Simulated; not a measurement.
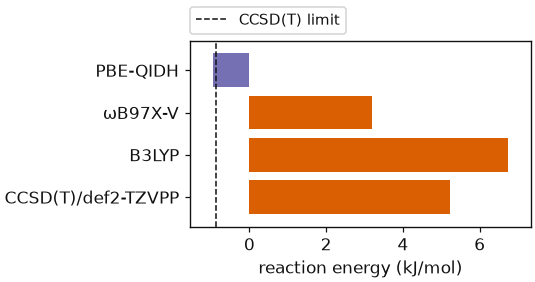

Electronic reaction energy of CH₅ClOSSi (O[SiH](S)CCl) + HCl (Cl) → CH₄Cl₂SSi (S[SiH](Cl)CCl) + H₂O (O) (SMILES in brackets) at several levels (functionals in def2-TZVPP unless a basis is named), isolated molecules at PBE0-D4 triple-zeta geometries, minima by their frequencies, no zero-point or thermal terms. The line is frozen-core CCSD(T) at the basis limit (MP2 extrapolated from triple and quadruple zeta, plus CCSD(T) less MP2 in a smaller set). PBE-QIDH holds a correlation term that converges slowly with the basis, so part of the distance to the limit is basis error. No dispersion term is added to PBE-QIDH and B3LYP. The distance of CCSD(T)/def2-TZVPP to the limit includes basis error. The limit lies 6.1 kJ/mol from CCSD(T)/def2-TZVPP, so the line itself is uncertain by a part of that.

Question: Which level comes closest to the line (CCSD(T) limit), and which misses most?

Answer: Closest PBE-QIDH (−0.9 kJ/mol), against −0.9 kJ/mol; farthest B3LYP (6.7 kJ/mol).

Question: What do zero-point energy and temperature add?

Answer: Zero-point change 4.9 kJ/mol; at 298.15 K and 1 bar the CCSD(T) limit plus thermal terms gives an enthalpy of reaction of 5.0 and a free energy of 3.3 kJ/mol (harmonic PBE0-D4 modes, ideal gas).

Note: one conformer of each flexible molecule.
